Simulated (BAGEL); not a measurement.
**HF/6-31G(d) (density fitting with qzvpp-jkfit, spherical functions) run of CH2FNSi (SMILES FC1=N[SiH2]1)**

Aim: the vertical ionisation energy of CH2FNSi at HF/6-31G* (density fitting with qzvpp-jkfit, spherical functions), from 2 runs. 

The results are computed with BAGEL 1.2.2.

1 further run of the same task is left out (it didn't finish).

## Step 1: The system as given

The species is CH2FNSi (6 atoms), meant as a singlet with charge 0. SMILES: `FC1=N[SiH2]1`. Geometry: relaxed at PBE0-D4/def2-TZVP.

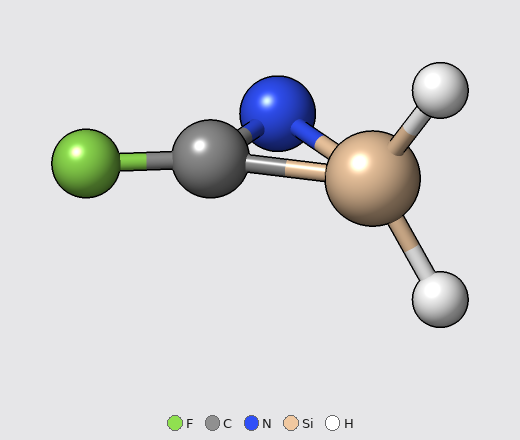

The structure, seen from a chosen angle (fluorine green, carbon grey, nitrogen blue, silicon light orange, hydrogen white).

## Step 2: The energy at HF/6-31G(d) (density fitting with qzvpp-jkfit, spherical functions)

The input, hf.json:

```json
{ "bagel": [

{
  "title": "molecule",
  "basis": "6-31gs.json",
  "df_basis": "qzvpp-jkfit",
  "angstrom": true,
  "geometry": [
    { "atom": "F", "xyz": [       1.423100,      -1.608300,       0.851500 ] },
    { "atom": "C", "xyz": [       0.513000,      -0.815400,       0.333600 ] },
    { "atom": "N", "xyz": [      -0.624100,      -1.110900,      -0.124500 ] },
    { "atom": "Si", "xyz": [      -0.284400,       0.654600,      -0.233900 ] },
    { "atom": "H", "xyz": [       0.001700,       1.243400,      -1.557500 ] },
    { "atom": "H", "xyz": [      -0.987300,       1.572700,       0.684600 ] }
  ]
},

{
  "title": "hf"
},

{
  "title": "print",
  "file": "orbitals.molden",
  "orbitals": true
}

]}
```

The basis set 6-31G* is read from a file made from the Basis Set Exchange's data (not shown).

Run with:

```sh
$ BAGEL_NUM_THREADS=1 BAGEL hf.json > hf.out
```

The log of the run:

```text
* using 1 threads per process

  ===============================================================
  ===============================================================

  *** Geometry ***

  { "atom" : "F", "xyz" : [      2.689269,     -3.039247,      1.609102 ] },
  { "atom" : "C", "xyz" : [      0.969430,     -1.540883,      0.630413 ] },
  { "atom" : "N", "xyz" : [     -1.179378,     -2.099297,     -0.235271 ] },
  { "atom" : "Si", "xyz" : [     -0.537438,      1.237015,     -0.442007 ] },
  { "atom" : "H", "xyz" : [      0.003213,      2.349685,     -2.943248 ] },
  { "atom" : "H", "xyz" : [     -1.865727,      2.971972,      1.293707 ] },

  Number of auxiliary basis functions:      393

  Since a DF basis is specified, we compute 2- and 3-index integrals:
    o Being stored without compression. Storage requirement is 0.013 GB

  Number of basis functions:       64
  Number of electrons      :       38

    * METHOD: MOLECULE                             0.22

  *** RHF ***

  === Nuclear Repulsion ===
   147.1545593571

      * DIIS with orbital gradients will be used.

  === RHF iteration (6-31gs.json) ===
      0       -481.52353443          0.02637818           0.04
      1       -481.65347253          0.01971804           0.04
      2       -481.75845105          0.00220068           0.04
      3       -481.76081328          0.00112691           0.04
      4       -481.76130843          0.00029591           0.04
      5       -481.76139510          0.00013861           0.04
      6       -481.76141115          0.00007162           0.04
      7       -481.76141598          0.00001359           0.04
      8       -481.76141616          0.00000480           0.04
      9       -481.76141618          0.00000228           0.04
     10       -481.76141618          0.00000064           0.04
     11       -481.76141618          0.00000016           0.04
     12       -481.76141618          0.00000006           0.04
     13       -481.76141618          0.00000003           0.04
     14       -481.76141618          0.00000001           0.04
     15       -481.76141618          0.00000000           0.04
    * SCF iteration converged.

    * Permanent dipole moment:
           (   -0.064379,    -1.312938,     0.164385) a.u.

    * METHOD: HF                                   0.85

    * METHOD: PRINT                                0.02

  ===============================================================
```

It took 1.2 s on 1 thread of Arm Neoverse N1, shared host; peak memory 0.081 GiB.

## Step 3: The doublet cation at the same level

The input, job.json:

```json
{ "bagel" : [

{
  "title" : "molecule",
  "basis" : "6-31gs.json",
  "df_basis" : "qzvpp-jkfit",
  "angstrom" : true,
  "geometry" : [
    { "atom" : "F", "xyz" : [       1.423100,      -1.608300,       0.851500 ] },
    { "atom" : "C", "xyz" : [       0.513000,      -0.815400,       0.333600 ] },
    { "atom" : "N", "xyz" : [      -0.624100,      -1.110900,      -0.124500 ] },
    { "atom" : "Si", "xyz" : [      -0.284400,       0.654600,      -0.233900 ] },
    { "atom" : "H", "xyz" : [       0.001700,       1.243400,      -1.557500 ] },
    { "atom" : "H", "xyz" : [      -0.987300,       1.572700,       0.684600 ] }
  ]
},

{
  "title" : "uhf",
  "charge" : 1,
  "nopen" : 1
},

{
  "title" : "print",
  "file" : "orbitals.molden",
  "orbitals" : true
}

]}
```

The basis set 6-31G* is read from a file made from the Basis Set Exchange's data (not shown).

Run with:

```sh
$ BAGEL_NUM_THREADS=1 BAGEL job.json > job.out
```

The log of the run:

```text
* using 1 threads per process

  ===============================================================
  ===============================================================

  *** Geometry ***

  { "atom" : "F", "xyz" : [      2.689269,     -3.039247,      1.609102 ] },
  { "atom" : "C", "xyz" : [      0.969430,     -1.540883,      0.630413 ] },
  { "atom" : "N", "xyz" : [     -1.179378,     -2.099297,     -0.235271 ] },
  { "atom" : "Si", "xyz" : [     -0.537438,      1.237015,     -0.442007 ] },
  { "atom" : "H", "xyz" : [      0.003213,      2.349685,     -2.943248 ] },
  { "atom" : "H", "xyz" : [     -1.865727,      2.971972,      1.293707 ] },

  Number of auxiliary basis functions:      393

  Since a DF basis is specified, we compute 2- and 3-index integrals:
    o Being stored without compression. Storage requirement is 0.013 GB

  Number of basis functions:       64
  Number of electrons      :       38

    * METHOD: MOLECULE                             0.22

  *** Open-shell HF ***

  === Nuclear Repulsion ===
   147.1545593571

      * DIIS with orbital gradients will be used.

  === UHF iteration (6-31gs.json) ===
      0       -481.19618068          0.05258589           0.08
      1       -481.30935113          0.04333258           0.08
      2       -481.35196278          0.03509190           0.08
      3       -481.43043631          0.00305006           0.08
      4       -481.43304268          0.00200740           0.08
      5       -481.43508306          0.00140607           0.08
      6       -481.43678760          0.00077431           0.08
      7       -481.43760998          0.00026752           0.08
      8       -481.43779572          0.00010511           0.08
      9       -481.43786823          0.00004760           0.08
     10       -481.43791794          0.00003296           0.08
     11       -481.43795269          0.00002566           0.08
     12       -481.43797938          0.00002655           0.08
     13       -481.43800034          0.00002651           0.08
     14       -481.43802138          0.00002574           0.08
     15       -481.43807766          0.00002042           0.08
     16       -481.43812412          0.00001075           0.08
     17       -481.43812527          0.00000679           0.08
     18       -481.43812421          0.00000343           0.08
     19       -481.43812491          0.00000339           0.08
     20       -481.43812533          0.00000114           0.08
     21       -481.43812541          0.00000077           0.08
     22       -481.43812546          0.00000043           0.08
     23       -481.43812546          0.00000012           0.08
     24       -481.43812546          0.00000005           0.08
     25       -481.43812546          0.00000004           0.08
     26       -481.43812546          0.00000003           0.08
     27       -481.43812546          0.00000002           0.08
     28       -481.43812546          0.00000001           0.08
     29       -481.43812546          0.00000001           0.08
    * SCF iteration converged.

    * S^2 (UHF) is 0.7998

    * Permanent dipole moment:
           (    0.431539,    -1.284862,     0.378975) a.u.

    * METHOD: UHF                                  2.66

    * METHOD: PRINT                                0.02

  ===============================================================
```

Wall time 3.3 s (1 thread of Arm Neoverse N1, shared host); peak memory 0.081 GiB.

## Step 4: What came out

Level: HF/6-31G* (density fitting with qzvpp-jkfit, spherical functions).

| quantity | value |
| --- | --- |
| singlet CH2FNSi: total energy | -481.76142 Eh |
| singlet CH2FNSi: dipole moment | 3.37 D |
| singlet CH2FNSi: HOMO energy | -10.52 eV |
| singlet CH2FNSi: LUMO energy | 2.35 eV |
| singlet CH2FNSi: HOMO–LUMO gap | 12.88 eV |
| doublet cation: total energy | -481.43813 Eh |
| doublet cation: ⟨S²⟩ | 0.800 |
| vertical ionisation energy (to the doublet cation) | 8.797 eV |

What this shows: The vertical ionisation energy comes to 8.80 eV (849 kJ/mol). The negative HOMO energy of the first species, 10.52 eV, lies 1.73 eV above that difference.
